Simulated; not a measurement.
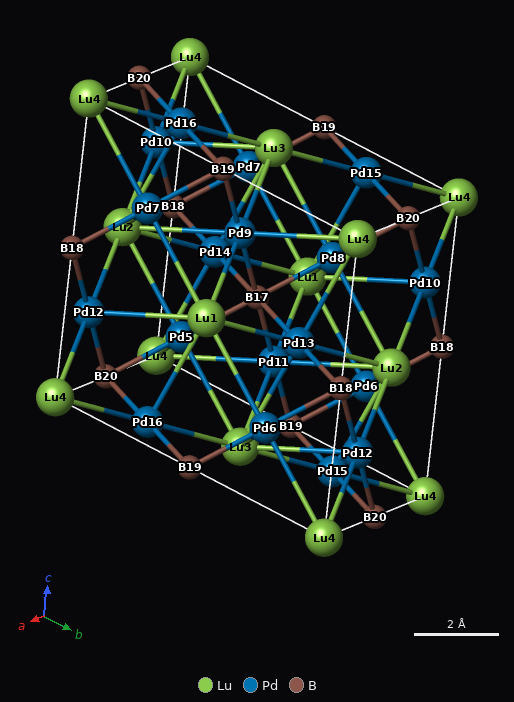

The input geometry (ball-and-stick view of the cell of the calculation, seen slightly off an axis; atoms are numbered from 1 in the order of the input). An atom can appear more than once, as a periodic image.

**Single-point calculation, with input and output: LuPd3B (part 1 of 2)**

The run: single-point calculation of LuPd3B (Pm-3m, 20 atoms in the cell). Method and program: DFT PBEsol, scalar-relativistic, plane waves, PAW, no spin polarisation.

The structure was built on a prototype by a generator; it need not be a known phase. It belongs to a series of runs on one base structure; here: the perfect crystal in a cell of 20 atoms. Figures and captions count atoms from 1; the log counts them from 0 in places.

## Input file
```yaml
crystal:
  lattice:
    - [-4.2274620966, 4.2274620966, 4.2274620966]
    - [4.2274620966, -4.2274620966, 4.2274620966]
    - [4.2274620966, 4.2274620966, -4.2274620966]
  atoms:
    - { symbol: Lu, position: [0.0, 0.5, 0.5] }
    - { symbol: Lu, position: [0.5, 0.0, 0.5] }
    - { symbol: Lu, position: [0.5, 0.5, 0.0] }
    - { symbol: Lu, position: [0.0, 0.0, 0.0] }
    - { symbol: Pd, position: [0.5, 0.25, 0.25] }
    - { symbol: Pd, position: [0.0, 0.75, 0.25] }
    - { symbol: Pd, position: [0.0, 0.25, 0.75] }
    - { symbol: Pd, position: [0.5, 0.75, 0.75] }
    - { symbol: Pd, position: [0.75, 0.5, 0.75] }
    - { symbol: Pd, position: [0.25, 0.0, 0.75] }
    - { symbol: Pd, position: [0.25, 0.5, 0.25] }
    - { symbol: Pd, position: [0.75, 0.0, 0.25] }
    - { symbol: Pd, position: [0.75, 0.75, 0.5] }
    - { symbol: Pd, position: [0.25, 0.25, 0.5] }
    - { symbol: Pd, position: [0.25, 0.75, 0.0] }
    - { symbol: Pd, position: [0.75, 0.25, 0.0] }
    - { symbol: B, position: [0.5, 0.5, 0.5] }
    - { symbol: B, position: [0.0, 0.0, 0.5] }
    - { symbol: B, position: [0.0, 0.5, 0.0] }
    - { symbol: B, position: [0.5, 0.0, 0.0] }
basis:
  ecutwfc: 420
  xc_grid: 2
kpoints:
  mp_grid: { grid: [4, 4, 4], shift: [0.5, 0.5, 0.5] }
hamiltonian:
  xc: pbesol
scf:
  occupations: { method: gaussian, width: 0.05 }
output:
  forces: true
  stress: true
  eigenvalues: true
  write_density: true
  write_potential: true
  elf: true
  volumetric_format: npy
```

Run on 8 threads of Arm Neoverse V1, 24 GiB of memory available, shared host.

Run as:
```bash
dft run input.yaml --threads 8 --pin off --max-ram 14336MiB --backend cpu --events-out ev --progress --plain --runs-dir out
```

## Output
```
Engine: dft, aarch64-unknown-linux-gnu
Pseudopotentials: kind: paw
Pseudopotential: Lu, paw, valence charge 25, recommended cutoff 420 eV (normal), Lu.paw
Pseudopotential: Pd, paw, valence charge 18, recommended cutoff 420 eV (normal), Pd.paw
Pseudopotential: B, paw, valence charge 3, recommended cutoff 420 eV (normal), B.paw
Functional definition: PBEsol
  exchange = pbesol_x
  correlation = pbesol_c
Crystal: 20 atoms, lattice volume = 302.203 Å³
Basis set: ecut = 420 eV, 5895 PW (Γ), exchange–correlation on 100×100×100 points (8 copies of the dense FFT grid, shifted against one another)
Bands: 197, of which v1, the nominal top of the filled ones, is band 164 counted from 1 (163 counted from 0)
Symmetry: 192 space group operations
Space group: Pm-3m (ITA 221), of the structure as read, at distance tolerance 6.7e-5 Å
k-points: 6 of 64
Non-local potential: Lu, projectors of the file, l = 0: 3, l = 1: 2, l = 2: 2, l = 3: 3
Non-local potential: Pd, projectors of the file, l = 0: 2, l = 1: 2, l = 2: 2, l = 3: 1
Non-local potential: B, projectors of the file, l = 0: 2, l = 1: 2, l = 2: 1
PAW form: soft (Blöchl's): semilocal exchange-correlation on the pseudo side does not see the compensation charge
PAW frozen core: Lu, regenerated for the run's functional, and the local potential with it (the file was generated under x = pbe(κ = 0.804, μ = 0.2195149727645171), c = pbe(β = 0.06672455060314922))
PAW frozen core: Pd, regenerated for the run's functional, and the local potential with it (the file was generated under x = pbe(κ = 0.804, μ = 0.2195149727645171), c = pbe(β = 0.06672455060314922))
PAW frozen core: B, regenerated for the run's functional, and the local potential with it (the file was generated under x = pbe(κ = 0.804, μ = 0.2195149727645171), c = pbe(β = 0.06672455060314922))
PAW one-centre angular grid: Lu, 590 points (default); XC on 64 Gauss nodes
PAW one-centre angular grid: Pd, 590 points (default); XC on 64 Gauss nodes
PAW one-centre angular grid: B, 110 points (default); XC on 64 Gauss nodes
Initial density: superposition of atomic densities (neutral atoms: chi_scale 0, normalization atom), corrected by the library's trained network
Initial wavefunctions: pseudopotential atomic-orbital guess
Functional: x = pbesol(κ = 0.804, μ = 0.12345679012345678), c = pbesol(β = 0.046)
SCF iter   1: F=—  HF=-141949.213029 eV  |F-HF|=—  |Δ(HF+E_count)|=         —  Δρ=1.08e-2  dr2=4.14e-1  ethr=1.77e-3  ⟨swp⟩=6.0  Hψ=4837  notcnv=0  defer=10
preconditioner: auto → Resta (q_TF=auto, 2.766 Å⁻¹)  ε∞=11.1  [insulator: Δε(μ)=0.137 eV  Ē_g=10.080 eV  σ=0.050 eV  W_gap=0.74  n_scr=86 (ndim 8)  ℏωp=32.0 eV  f_vac=0.000  D(μ)=10.21/eV (n_scr^D=78)  ε∞_Penn≈11.1]
SCF iter   2: F=—  HF=-141949.115612 eV  |F-HF|=—  |Δ(HF+E_count)|=   9.74e-2  Δρ=3.74e-3  dr2=5.53e-2  ethr=1.26e-4  ⟨swp⟩=3.0  Hψ=2451  notcnv=0  defer=136
SCF iter   3: F=—  HF=-141949.106643 eV  |F-HF|=—  |Δ(HF+E_count)|=   8.97e-3  Δρ=9.00e-4  dr2=1.59e-3  ethr=1.69e-5  ⟨swp⟩=2.0  Hψ=1684  notcnv=0  defer=136
SCF iter   4: F=—  HF=-141949.106833 eV  |F-HF|=—  |Δ(HF+E_count)|=   1.90e-4  Δρ=5.65e-4  dr2=1.02e-3  ethr=4.84e-7  ⟨swp⟩=3.0  Hψ=2720  notcnv=0  defer=136
SCF iter   5: F=—  HF=-141949.106008 eV  |F-HF|=—  |Δ(HF+E_count)|=   8.25e-4  Δρ=2.44e-4  dr2=1.67e-4  ethr=3.12e-7  ⟨swp⟩=3.0  Hψ=2135  notcnv=0  defer=136
SCF iter   6: F=—  HF=-141949.105902 eV  |F-HF|=—  |Δ(HF+E_count)|=   1.06e-4  Δρ=1.43e-4  dr2=4.59e-5  ethr=5.10e-8  ⟨swp⟩=2.7  Hψ=2054  notcnv=0  defer=136
SCF iter   7: F=—  HF=-141949.105432 eV  |F-HF|=—  |Δ(HF+E_count)|=   4.70e-4  Δρ=3.49e-5  dr2=2.67e-6  ethr=1.40e-8  ⟨swp⟩=2.2  Hψ=2029  notcnv=0  defer=136
SCF iter   8: F=—  HF=-141949.105431 eV  |F-HF|=—  |Δ(HF+E_count)|=   1.53e-6  Δρ=8.55e-6  dr2=1.46e-7  ethr=8.14e-10  ⟨swp⟩=2.2  Hψ=2194  notcnv=0  defer=136
SCF iter   9: F=-141949.105430 eV  HF=-141949.105430 eV  |F-HF|=2.94e-9  |Δ(HF+E_count)|=   3.27e-8  Δρ=1.87e-6  dr2=6.69e-9  ethr=3.05e-11  ⟨swp⟩=17.7  Hψ=12372  notcnv=0
SCF 1 converged in 9 iterations: F = -141949.105430 eV  dr2 = 6.69e-9
  greatest PAW one-centre occupation: 0.999 electrons in one spin orbital (limit 2), on the Pd atom at site 15 (counted from 0), in its partial waves of l = 0
SCF converged after 9 iterations
Free energy (F): -141949.105430 eV
Harris-Foulkes:  -141949.105430 eV  (|F-HF|=2.94e-9)
Internal energy: -141949.092592 eV  (E = F + TS)
E sigma→0 (E₀):  -141949.099011 eV
Entropy (-TS):   -0.012838 eV (-0.642 meV/atom)
Fermi energy:    18.630185 eV
--- Per-component energies (eV) ---
  E_band       = -1604.441291
  E_kinetic    = 8033.773203
  E_local      = -47522.008648  (includes V_loc(G=0)·N_el)
  E_nonlocal   = 4996.349638
  E_hartree    = 19592.020506
  E_xc         = -3015.170385
  E_vxc        = -3728.531726  (∫ρ·V_xc dr)
  E_paw        = -73539.912708  (= ΣΔE_a)
  E_vpaw       = -2568.046253  (= ΣTr[D̂ρ^β])
  E_aug_tail   = 0.002711  (compensation charges beyond the density's cutoff)
  E_ewald      = -50502.604714
  E_core_change = 8.457804  (= ΣΔE_core)
  E_smearing   = -0.012838  (= −TS)
  E_closure    = 0.000000  (closes the sum)
  Σ components = -141949.105430   (vs F -141949.105430, Δ=0.00e0)
--- Forces (eV/Å), atoms counted from 1 ---
  atom   1  Lu     0.00000000    -0.00000000    -0.00000000
  atom   2  Lu     0.00000000    -0.00000000    -0.00000000
  atom   3  Lu     0.00000000    -0.00000000    -0.00000000
  atom   4  Lu     0.00000000    -0.00000000    -0.00000000
  atom   5  Pd     0.00000000    -0.00000000    -0.00000000
  atom   6  Pd     0.00000000    -0.00000000    -0.00000000
  atom   7  Pd     0.00000000    -0.00000000    -0.00000000
  atom   8  Pd     0.00000000    -0.00000000     0.00000000
  atom   9  Pd     0.00000000    -0.00000000    -0.00000000
  atom  10  Pd     0.00000000    -0.00000000     0.00000000
  atom  11  Pd     0.00000000     0.00000000    -0.00000000
  atom  12  Pd     0.00000000    -0.00000000     0.00000000
  atom  13  Pd     0.00000000     0.00000000     0.00000000
  atom  14  Pd     0.00000000    -0.00000000     0.00000000
  atom  15  Pd     0.00000000    -0.00000000     0.00000000
  atom  16  Pd     0.00000000    -0.00000000     0.00000000
  atom  17  B     -0.00000000     0.00000000     0.00000000
  atom  18  B     -0.00000000     0.00000000    -0.00000000
  atom  19  B     -0.00000000     0.00000000    -0.00000000
  atom  20  B     -0.00000000     0.00000000     0.00000000
  max |Σ_I F_I| component: 7.61e-28 eV/Å
--- Stress (GPa, compression-positive) ---
       -0.018435       0.000000      -0.000000
       -0.000000      -0.018435      -0.000000
       -0.000000      -0.000000      -0.018435
  P = ⅓ Tr σ = -0.0184 GPa (-0.184 kbar)
--- Band table (eV; the first three rows and the last of 6) ---
  k-point 0: bands = ["-66.5733", "-66.5665", "-66.5665", "-66.5665", "-66.5621", "-66.5621", "-66.5621", "-66.5604", "-66.5604", "-66.5604", "-66.5578", "-66.5578", "-38.0417", "-38.0414", "-38.0414", "-38.0414", "-32.6054", "-32.6054", "-32.6054", "-32.5696", "-32.5461", "-32.5461", "-32.5349", "-32.5349", "-32.5349", "-32.5003", "-32.5003", "-32.5003", "-32.2516", "-32.2516", "-32.2516", "-32.2274", "-32.2274", "-32.2274", "-32.2271", "-32.2271", "-32.2271", "-32.2167", "-32.2127", "-32.2127",
      "-32.2004", "-32.2004", "-32.1961", "-32.1930", "-32.1930", "-32.1930", "-32.1926", "-32.1926", "-32.1926", "-32.1690", "-32.1690", "-32.1690", "-8.7440", "-8.7440", "-8.7440", "-8.7407", "-8.7407", "-8.7407", "-8.7217", "-8.7204", "-8.7204", "-8.7204", "-8.7170", "-8.7170", "8.1662", "9.5963", "9.5963", "9.5963", "12.1840", "12.1840", "12.1840", "12.2947", "12.3292", "12.3292", "12.3292", "12.9081", "12.9081", "12.9081", "13.0837", "13.1924",
      "13.1924", "13.1924", "13.1927", "13.1927", "13.1987", "13.1987", "13.1987", "13.2059", "13.2059", "13.2059", "13.2068", "13.2068", "13.2068", "13.2125", "13.2125", "13.2189", "13.2189", "13.2189", "13.2274", "13.2280", "13.2280", "13.2280", "13.2330", "13.3279", "13.3279", "13.3777", "13.4269", "13.4269", "13.4269", "13.6518", "13.6518", "13.7321", "13.7321", "13.7321", "14.2465", "14.2465", "14.2465", "14.4550", "14.4550", "14.4550",
      "14.5612", "14.5612", "14.5612", "14.6829", "14.6829", "14.7488", "14.7488", "14.7488", "14.9241", "14.9241", "14.9241", "14.9519", "14.9519", "14.9519", "15.0111", "15.0111", "15.0111", "15.0143", "15.3880", "15.3880", "15.3923", "15.3923", "15.3923", "15.5321", "15.5321", "15.5321", "15.8280", "15.8280", "15.8280", "15.9133", "15.9133", "16.3132", "16.3132", "16.3132", "16.3474", "16.3474", "16.3474", "16.4604", "16.6391", "16.8323",
      "18.0621", "18.0621", "18.1414", "18.1414", "18.1414", "19.1742", "19.1742", "19.1742", "19.6390", "19.6390", "19.6390", "20.6196", "20.6196", "20.6196", "20.7114", "20.7114", "20.7114", "21.0338", "21.0338", "22.0093", "22.4450", "22.4450", "22.4450", "22.5077", "22.5077", "22.5100", "22.5100", "22.5100", "22.9185", "22.9185", "22.9185", "24.0232", "24.9321", "24.9321", "25.1669", "25.1669", "25.1669"]
```

Timing: the PBEsol single point behind this (20 atoms in its input) took 6.1 s of wall time on 8 threads of Arm Neoverse V1. The machine was shared, so the time is rough. The program was a development build.
